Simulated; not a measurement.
**Geometry relaxation of CH$_{11}$Cl$_{2}$NOSi$_{2}$ (part 2 of 2)**

CH$_{11}$Cl$_{2}$NOSi$_{2}$; RKS PBE0-D4/def2-SVP. The input holds or restrains some coordinates.

Geometry of the input (Å):
```
Si -1.0274  -0.1365  0.2359
Si 0.9970  0.3280  -1.7503
Cl -2.1955  -1.2806  1.5357
Cl -2.2142  -0.6032  -1.4564
C  -1.3193  1.7079  0.6020
H  1.0230  -1.3315  0.9329
N  0.4642  -0.4485  1.4376
H  0.9470  -1.1661  -0.8562
O  1.4905  -2.1393  -0.0656
H  2.1319  1.0315  -1.1257
H  1.4834  -0.3107  -2.9778
H  0.1081  1.3902  -2.2247
H  -0.4588  2.3075  0.3266
H  -2.1695  2.0805  0.0425
H  -1.5211  1.8740  1.6563
H  1.1273  0.3182  1.4788
H  0.1911  -0.7044  2.3819
H  0.9424  -2.9169  -0.1737
```

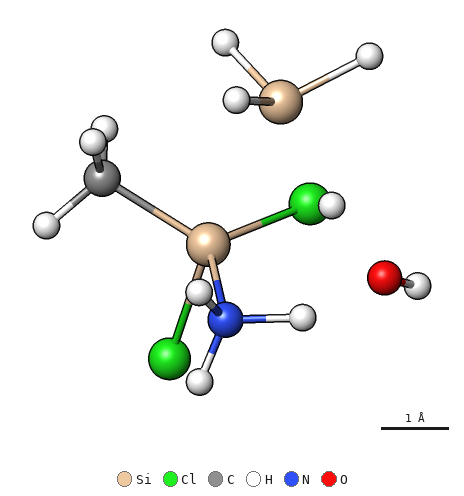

**Figure 1.** The geometry at step 11 of the log (ball-and-stick view, seen at a tilt).

Trajectory as extended XYZ, continued
```
18
Properties=species:S:1:pos:R:3:forces:R:3 step=3 energy=-45519.04957
Si   -1.0125   -0.1210    0.2908    0.7485   0.1447  -0.0980
Si    1.0015    0.3747   -1.6984   -0.1899   0.2936   0.1091
Cl   -2.1809   -1.3041    1.5920   -0.0689   0.0367   0.0335
Cl   -2.0438   -0.7106   -1.4712   -0.0129  -0.0916   0.1100
C    -1.3276    1.7062    0.5639   -0.0051  -0.2112   0.0003
H     1.0066   -1.3689    0.9256    0.0471  -0.0889  -0.1941
N     0.5120   -0.4561    1.4440   -0.2982   0.0334  -0.1489
H     0.8173   -1.0909   -0.7751    0.5021  -1.0287   0.7040
O     1.4206   -2.1332   -0.1292   -0.7723   0.8215  -0.3695
H     2.1945    1.0413   -1.0690    0.0186  -0.0042  -0.0410
H     1.4541   -0.3857   -2.9071   -0.0483   0.0044   0.0457
H     0.0814    1.4643   -2.1620    0.0604  -0.0187  -0.0015
H    -0.4614    2.3124    0.2563   -0.0293  -0.0167   0.0094
H    -2.2006    2.0291   -0.0213    0.0193  -0.0148   0.0195
H    -1.5264    1.8812    1.6333   -0.0033   0.0148  -0.0235
H     1.1883    0.3130    1.4350   -0.0641  -0.0581  -0.0341
H     0.2305   -0.6593    2.4074   -0.0172   0.0559  -0.1076
H     0.8465   -2.8924   -0.3155    0.1135   0.1281  -0.0132
18
Properties=species:S:1:pos:R:3:forces:R:3 step=4 energy=-45519.07287
Si   -0.9902   -0.1258    0.2921    0.6172  -0.0661  -0.0105
Si    1.0231    0.4092   -1.6876   -0.1914   0.2792  -0.0085
Cl   -2.1812   -1.2705    1.6117   -0.0714  -0.0079   0.1474
Cl   -2.0360   -0.7991   -1.4330    0.1808   0.0168   0.0288
C    -1.3328    1.6872    0.5536    0.0162   0.0544  -0.0215
H     0.9899   -1.3870    0.9374    0.0597  -0.0443  -0.1548
N     0.5205   -0.4645    1.4623   -0.2992   0.0933  -0.2184
H     0.8113   -1.0528   -0.7646    0.4925  -1.1146   0.7187
O     1.3800   -2.1285   -0.1424   -0.8061   0.8051  -0.4302
H     2.2487    1.0606   -1.0935   -0.0904  -0.0627  -0.0352
H     1.4370   -0.3919   -2.8886   -0.0491   0.0596   0.0909
H     0.1237    1.5136   -2.1676    0.0631  -0.0727   0.0338
H    -0.4752    2.3020    0.2319   -0.1069  -0.0142   0.0393
H    -2.2154    1.9895   -0.0326    0.0792  -0.0184   0.0665
H    -1.5276    1.8723    1.6244    0.0016  -0.0177  -0.1118
H     1.2045    0.2985    1.4389   -0.0618  -0.1066  -0.0035
H     0.2299   -0.6471    2.4279   -0.0032   0.0418  -0.1584
H     0.7898   -2.8656   -0.3705    0.1693   0.1751   0.0275
18
Properties=species:S:1:pos:R:3:forces:R:3 step=6 energy=-45519.10609
Si   -0.9604   -0.1267    0.3136    0.7201  -0.1461   0.1578
Si    1.0404    0.4499   -1.6672   -0.0662   0.2031   0.0358
Cl   -2.2018   -1.1524    1.7015   -0.0453   0.0016  -0.0254
Cl   -1.8975   -0.9473   -1.4023    0.0414  -0.0084   0.1413
C    -1.3528    1.6763    0.5222   -0.0788   0.2527  -0.0448
H     0.9570   -1.4331    0.9525    0.0608  -0.0496  -0.1368
N     0.5424   -0.4900    1.4866   -0.4503   0.0861  -0.4511
H     0.8309   -1.0146   -0.7475    0.4368  -1.1291   0.6703
O     1.3179   -2.1463   -0.1562   -0.7702   0.8168  -0.5225
H     2.3154    1.0389   -1.1149   -0.0777  -0.0208  -0.0472
H     1.3684   -0.3606   -2.8859   -0.0031   0.0551   0.0472
H     0.1875    1.6005   -2.1195    0.0059  -0.0758   0.0416
H    -0.5524    2.3445    0.1675   -0.0290  -0.0796   0.0184
H    -2.2668    1.9170   -0.0463    0.0748  -0.0408   0.0582
H    -1.5437    1.8794    1.5890   -0.0020  -0.0323  -0.0625
H     1.2594    0.2389    1.4438   -0.0361  -0.0466  -0.0077
H     0.2385   -0.6374    2.4507   -0.0051  -0.0215  -0.0286
H     0.7176   -2.8371   -0.4877    0.2238   0.2352   0.1560
18
Properties=species:S:1:pos:R:3:forces:R:3 step=8 energy=-45519.12630
Si   -0.9344   -0.1336    0.3372    0.6109  -0.1342   0.3410
Si    1.0536    0.4945   -1.6407   -0.1160   0.1318  -0.0125
Cl   -2.2241   -1.0631    1.7615    0.0180   0.0398  -0.0252
Cl   -1.8093   -1.1015   -1.3278    0.0630   0.0611   0.1257
C    -1.3459    1.6799    0.4750    0.0215   0.0086  -0.0123
H     0.9505   -1.4703    0.9496    0.0231  -0.1406  -0.2233
N     0.5637   -0.5284    1.5060   -0.5839   0.1512  -0.5070
H     0.8479   -0.9811   -0.7383    0.3355  -1.1586   0.5273
O     1.2482   -2.1664   -0.1884   -0.4115   1.0042  -0.2810
H     2.3308    1.1097   -1.1385   -0.0319   0.0291   0.0345
H     1.3684   -0.2784   -2.8817    0.0063  -0.0029  -0.0202
H     0.1480    1.6184   -2.0471    0.0226  -0.0262  -0.0140
H    -0.5419    2.3385    0.1178   -0.0246  -0.0126   0.0149
H    -2.2496    1.8843   -0.1192    0.0243  -0.0118  -0.0062
H    -1.5687    1.9071    1.5287   -0.0039  -0.0146  -0.0011
H     1.2935    0.1865    1.4659   -0.0188  -0.0139   0.0128
H     0.2558   -0.6818    2.4677   -0.0018  -0.0141  -0.0136
H     0.6135   -2.8142   -0.5280    0.0672   0.1035   0.0600
18
Properties=species:S:1:pos:R:3:forces:R:3 step=9 energy=-45519.13406
Si   -0.9291   -0.1286    0.3510    0.5831  -0.1070   0.4209
Si    1.0447    0.5008   -1.6407   -0.1094   0.1536   0.0143
Cl   -2.2426   -1.0131    1.7842    0.0454   0.0421   0.0125
Cl   -1.7876   -1.1414   -1.2863    0.0283   0.0300   0.0478
C    -1.3383    1.6911    0.4625    0.0500  -0.1097   0.0273
H     0.9541   -1.4846    0.9408    0.0321  -0.1880  -0.2859
N     0.5697   -0.5491    1.5099   -0.6683   0.1694  -0.5281
H     0.8668   -0.9850   -0.7490    0.2844  -1.1722   0.5330
O     1.2455   -2.1780   -0.2004   -0.2186   1.1608  -0.1592
H     2.2989    1.1516   -1.1312    0.0126   0.0421   0.0299
H     1.3797   -0.2468   -2.8904    0.0224  -0.0272  -0.0355
H     0.1133    1.6035   -2.0424    0.0034  -0.0116  -0.0258
H    -0.5187    2.3417    0.1319   -0.0018   0.0326   0.0050
H    -2.2184    1.8897   -0.1669    0.0156  -0.0016  -0.0220
H    -1.6019    1.9199    1.5064    0.0062  -0.0030  -0.0116
H     1.3020    0.1630    1.4831   -0.0043   0.0074   0.0063
H     0.2601   -0.7192    2.4681   -0.0077  -0.0011  -0.0037
H     0.6019   -2.8157   -0.5307   -0.0731  -0.0165  -0.0251
18
Properties=species:S:1:pos:R:3:forces:R:3 step=11 energy=-45519.15675
Si   -0.9482   -0.1114    0.4104    0.6470  -0.1531   0.6157
Si    0.9724    0.5133   -1.6340    0.1305   0.3871  -0.0656
Cl   -2.2962   -0.8221    1.9195    0.1012   0.0629  -0.1162
Cl   -1.7524   -1.2631   -1.1428   -0.1288  -0.0319   0.1006
C    -1.2817    1.7361    0.4272   -0.2211  -0.0862   0.0210
H     0.9630   -1.5357    0.8894    0.1463  -0.3083  -0.4849
N     0.5658   -0.6360    1.5054   -0.9260   0.3147  -0.3796
H     0.9058   -1.0069   -0.7862    0.2706  -1.1778   0.5057
O     1.2950   -2.2045   -0.2554   -0.0600   1.4103   0.0796
H     2.1050    1.3358   -1.0533   -0.1049  -0.0513  -0.0907
H     1.4765   -0.1581   -2.8813   -0.0006   0.0209   0.0815
H    -0.0620    1.5023   -2.1069    0.0794  -0.1140   0.0290
H    -0.3774    2.3389    0.2294   -0.2093  -0.0604   0.0650
H    -2.0384    1.9544   -0.3604    0.3271  -0.0593   0.3052
H    -1.7198    1.9809    1.4203    0.2092  -0.0180  -0.3827
H     1.2950    0.0809    1.5325   -0.0345  -0.0360  -0.0272
H     0.2578   -0.8729    2.4536    0.0301   0.0619  -0.1191
H     0.6398   -2.8321   -0.5676   -0.2562  -0.1614  -0.1374
18
Properties=species:S:1:pos:R:3:forces:R:3 step=12 energy=-45519.19665
Si   -0.9661   -0.1113    0.4407    0.7685  -0.3570   0.6216
Si    0.9445    0.5491   -1.6019    0.1167   0.1390  -0.2207
Cl   -2.3151   -0.7035    1.9911    0.0404   0.0473  -0.0204
Cl   -1.7996   -1.3426   -1.0291   -0.0097   0.0302   0.0567
C    -1.2456    1.7343    0.3952   -0.0787   0.0115   0.0371
H     0.9504   -1.5619    0.8499    0.1906  -0.3699  -0.4662
N     0.5523   -0.6887    1.5024   -0.9352   0.4372  -0.5073
H     0.8840   -1.0013   -0.8103    0.3535  -1.1891   0.5492
O     1.3175   -2.1946   -0.3047   -0.4138   1.2536  -0.0402
H     1.9705    1.4499   -0.9590   -0.0471  -0.0083  -0.0238
H     1.6099   -0.1229   -2.7745   -0.0182   0.0884   0.0610
H    -0.1098    1.4414   -2.1926    0.0314  -0.0553   0.0242
H    -0.3459    2.3230    0.1551   -0.0960  -0.0536   0.0501
H    -2.0088    1.9378   -0.3768    0.0924  -0.0046   0.0944
H    -1.6516    2.0271    1.3791    0.0696   0.0235  -0.1329
H     1.2839    0.0259    1.5311   -0.0330  -0.0329  -0.0024
H     0.2636   -0.9415    2.4510   -0.0039   0.0227  -0.0860
H     0.6662   -2.8200   -0.6467   -0.0277   0.0172   0.0057
18
Properties=species:S:1:pos:R:3:forces:R:3 step=14 energy=-45519.20971
Si   -0.9738   -0.1063    0.4440    0.7590  -0.4399   0.7460
Si    0.9315    0.5441   -1.6069    0.1382   0.1823  -0.1904
Cl   -2.3232   -0.6416    2.0152    0.0007   0.0300  -0.0082
Cl   -1.8192   -1.3630   -0.9894    0.0217   0.0275   0.0192
C    -1.2246    1.7418    0.3889    0.0012   0.0102  -0.0046
H     0.9590   -1.5782    0.8405    0.1680  -0.3804  -0.5120
N     0.5359   -0.7204    1.4976   -0.9252   0.5237  -0.5387
H     0.9009   -1.0030   -0.8071    0.3660  -1.1642   0.4592
O     1.3502   -2.1959   -0.3143   -0.4703   1.2236  -0.0035
H     1.8885    1.5040   -0.9434   -0.0328  -0.0139  -0.0219
H     1.6651   -0.0735   -2.7664   -0.0241   0.0388   0.0516
H    -0.1563    1.3762   -2.2195    0.0046  -0.0260   0.0073
H    -0.3196    2.3114    0.1342   -0.0286  -0.0072   0.0087
H    -1.9909    1.9540   -0.3729    0.0172   0.0046   0.0111
H    -1.6096    2.0586    1.3701    0.0245  -0.0068  -0.0263
H     1.2610   -0.0009    1.5562   -0.0242  -0.0321   0.0073
H     0.2269   -0.9883    2.4342    0.0062   0.0046  -0.0224
H     0.6982   -2.8189   -0.6612   -0.0019   0.0252   0.0177
18
Properties=species:S:1:pos:R:3:forces:R:3 step=16 energy=-45519.21552
Si   -0.9807   -0.0982    0.4579    0.7518  -0.4779   0.8307
Si    0.9162    0.5458   -1.6027    0.1284   0.1906  -0.1999
Cl   -2.3408   -0.5574    2.0450    0.0228   0.0035  -0.0253
Cl   -1.8244   -1.3836   -0.9414    0.0046   0.0019   0.0006
C    -1.2012    1.7528    0.3768    0.0692   0.0126   0.0116
H     0.9563   -1.6006    0.8248    0.2134  -0.3918  -0.5733
N     0.5211   -0.7587    1.4946   -0.9977   0.6087  -0.5324
H     0.9215   -1.0127   -0.8248    0.3909  -1.1156   0.4937
O     1.3806   -2.2001   -0.3278   -0.5483   1.1946   0.0113
H     1.7847    1.5712   -0.9226    0.0100   0.0103   0.0022
H     1.7294   -0.0099   -2.7348    0.0090  -0.0107  -0.0142
H    -0.2061    1.2964   -2.2542   -0.0123   0.0020   0.0014
H    -0.2957    2.3066    0.0961    0.0016   0.0042  -0.0125
H    -1.9785    1.9656   -0.3700   -0.0502   0.0076  -0.0432
H    -1.5582    2.0928    1.3591   -0.0058  -0.0165   0.0209
H     1.2460   -0.0423    1.5819   -0.0134  -0.0258   0.0065
H     0.1998   -1.0452    2.4211    0.0109  -0.0093   0.0039
H     0.7301   -2.8224   -0.6793    0.0152   0.0113   0.0180
18
Properties=species:S:1:pos:R:3:forces:R:3 step=17 energy=-45519.21603
Si   -0.9828   -0.0971    0.4578    0.7730  -0.4774   0.8357
Si    0.9197    0.5470   -1.5976    0.1211   0.1786  -0.2213
Cl   -2.3408   -0.5529    2.0454    0.0052   0.0080  -0.0140
Cl   -1.8267   -1.3841   -0.9390    0.0213   0.0070  -0.0087
C    -1.2003    1.7543    0.3728    0.0445   0.0116   0.0112
H     0.9512   -1.6039    0.8229    0.2369  -0.3944  -0.5699
N     0.5181   -0.7614    1.4932   -1.0162   0.5966  -0.5196
H     0.9304   -1.0112   -0.8189    0.3764  -1.1181   0.4648
O     1.3835   -2.2029   -0.3271   -0.5443   1.2065   0.0366
H     1.7859    1.5789   -0.9251    0.0054   0.0110   0.0106
H     1.7308   -0.0044   -2.7335    0.0074  -0.0119  -0.0155
H    -0.2121    1.2884   -2.2434   -0.0034   0.0055  -0.0078
H    -0.2980    2.3075    0.0806   -0.0051   0.0007  -0.0056
H    -1.9870    1.9656   -0.3662   -0.0294   0.0017  -0.0189
H    -1.5464    2.0948    1.3591   -0.0047  -0.0094   0.0096
H     1.2453   -0.0481    1.5819   -0.0026  -0.0138   0.0016
H     0.1975   -1.0490    2.4197    0.0071  -0.0093   0.0021
H     0.7319   -2.8214   -0.6829    0.0074   0.0069   0.0091
18
Properties=species:S:1:pos:R:3:forces:R:3 step=19 energy=-45519.21641
Si   -0.9826   -0.0955    0.4595    0.7952  -0.4680   0.8178
Si    0.9179    0.5463   -1.5985    0.1465   0.1850  -0.2164
Cl   -2.3430   -0.5488    2.0439   -0.0026  -0.0006  -0.0179
Cl   -1.8168   -1.3813   -0.9436   -0.0107  -0.0063   0.0065
C    -1.1994    1.7561    0.3726    0.0174   0.0081   0.0030
H     0.9483   -1.6051    0.8229    0.2539  -0.3950  -0.5749
N     0.5171   -0.7629    1.4947   -1.0310   0.5865  -0.5190
H     0.9336   -1.0108   -0.8178    0.3711  -1.1103   0.4592
O     1.3843   -2.2035   -0.3260   -0.5398   1.2088   0.0499
H     1.7816    1.5807   -0.9251    0.0049   0.0087  -0.0011
H     1.7303   -0.0050   -2.7343    0.0033  -0.0046  -0.0085
H    -0.2148    1.2858   -2.2452   -0.0018   0.0008  -0.0038
H    -0.3002    2.3103    0.0726   -0.0071  -0.0019  -0.0013
H    -1.9931    1.9652   -0.3609   -0.0070  -0.0033   0.0037
H    -1.5391    2.0957    1.3618   -0.0006  -0.0015  -0.0001
H     1.2460   -0.0520    1.5858    0.0045  -0.0043  -0.0024
H     0.1971   -1.0537    2.4204    0.0020  -0.0055   0.0026
H     0.7328   -2.8214   -0.6827    0.0017   0.0033   0.0025
```

Summary

- outcome: converged under the restraints of the input
- total energy: −45519.2164 eV
- mean-field energy: −45518.7083 eV
- dispersion energy: −0.5081 eV
- SCF solution under orbital rotations: stable
- largest force (length of the vector) at the end, held atoms and coordinates included: 1.325 eV/Å
- dipole moment: 3.17 D
- hardware: 4 CPU threads and a GPU, shared host
- wall time: 40 s (CPU time 71 s)
- peak memory: 0.94 GiB

Hardware used: one NVIDIA H100 GPU, with 4 threads of AMD EPYC 7R13. The machine and GPU were shared, and the program was a development build.
